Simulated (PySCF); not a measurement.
**Run report: SiHCl3, frequency calculation**

System: SiHCl3.
Method: RKS PBE0-D4/def2-TZVP, density fitting (PySCF 2.14.0).

The geometry comes from this level: PBE0-D4/def2-TZVP.

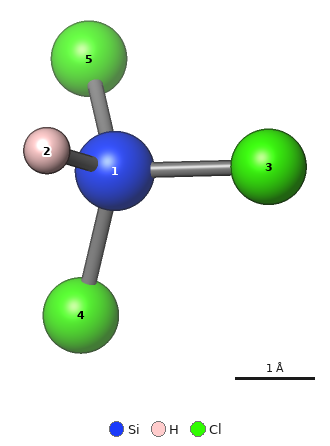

Fig. 1: The input geometry (ball-and-stick view, seen at a tilt; atoms are numbered from 1 in the order of the input).

Input:
```python
import json, numpy as np
from pyscf import gto, scf, dft, mp, cc
EV, BOHR = 27.211386245988, 0.529177210903
mol = gto.M(atom="""
Si -0.890549 -0.352928 -0.308504
H 0.385143 -0.989447 -0.663130
Cl -2.414308 -1.344415 -1.212003
Cl -1.140258 -0.416052 1.704569
Cl -0.876906 1.579235 -0.929228
""", basis="def2-tzvp", charge=0, spin=0, max_memory=8670, verbose=0)
def mean_field(mol, dm=None):
    mf = dft.RKS(mol, xc="pbe0").density_fit()
    mf.conv_tol = 1e-9; mf.grids.level = 4
    mf.kernel(dm0=dm)
    if not mf.converged: mf = mf.newton().run(mf.mo_coeff, mf.mo_occ)
    assert mf.converged
    return mf
def d4(mol):
    from pyscf.dispersion.dftd4 import DFTD4Dispersion
    real = gto.M(atom=[(mol.atom_pure_symbol(i), mol.atom_coord(i)) for i in range(5)], unit='B', charge=mol.charge, spin=None, basis='def2-svp', verbose=0)
    r = DFTD4Dispersion(real, xc="pbe0", atm=True).get_dispersion(grad=True); return r["energy"], r["gradient"]
def energy_and_gradient(mol, dm=None):
    mf = mean_field(mol, dm); e, g = d4(mol)
    return mf, (mf.e_tot + e) * EV, (mf.nuc_grad_method().kernel()[:5] + g) * EV / BOHR
out = {}
from pyscf.hessian import thermo
mf = mean_field(mol); n = mol.natm; h = mf.Hessian().kernel(); x0 = mol.atom_coords()
for i in range(n):
    for a in range(3):
        g = []
        for s in (1, -1):
            x = x0.copy(); x[i, a] += s * 0.005; g.append(d4(mol.set_geom_(x, unit='B', inplace=False))[1])
        h[i, :, a, :] += (g[0] - g[1]) / 0.01
for i in range(n): h[i, i] -= h[i].sum(0)  # translational sum rule: the analytic Hessian lacks the grid's response
w = thermo.harmonic_analysis(mol, h, imaginary_freq=False)['freq_wavenumber']; r = w[w > 0] * 1.239842e-4; T = [298.15, 498.15, 698.15, 898.15]
print("Vibrations: " + " ".join(f"{a:.2f}" for a in w) + f" cm⁻¹, zero-point energy {r.sum() / 2:.6f} eV")
A = [r.sum() / 2 + 8.617333e-5 * t * np.log(1 - np.exp(-r / 8.617333e-5 / t)).sum() for t in T]
out.update(energy=(mf.e_tot + d4(mol)[0]) * EV, converged=True, hessian=(h.transpose(0, 2, 1, 3).reshape(3 * n, -1) * EV / BOHR**2).round(5).tolist(), temperatures=T, free_energy=A)
out['s2'] = mf.spin_square()[0]; out['nelec'] = mol.nelec
print(f"Total energy {out['energy']:.6f} eV, <S^2> {out['s2']:.4f}")
json.dump(out, open("out.json", "w"), default=float)
```

Run on 4 threads of Arm Neoverse V2, 23 GiB of memory available, shared host.

Run as:
```bash
OMP_NUM_THREADS=4 python run.py
```

Log:
```
Vibrations: 171.69 171.84 249.43 495.40 603.39 603.96 799.70 799.80 2300.42 cm⁻¹, zero-point energy 0.384081 eV
Total energy -45452.109151 eV, <S^2> 0.0000
```

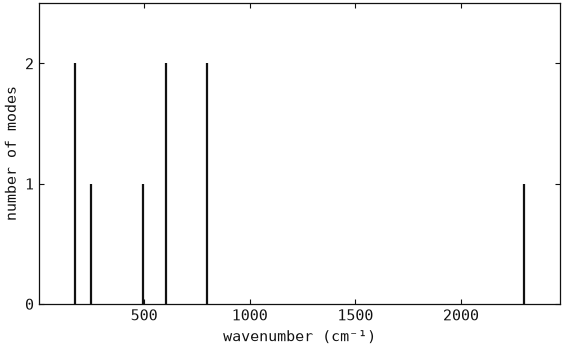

Fig. 2: Harmonic vibrational wavenumbers from the force constants; neighbouring modes closer than 10 cm⁻¹ are counted in one stick. 9 modes from 172 to 2300 cm⁻¹, none imaginary.

Summary:

| quantity | value |
| --- | --- |
| outcome | converged |
| total energy | −45452.1092 eV |
| wall time | 1.9 min (CPU time 6.8 min) |
| peak memory | 2 GiB |
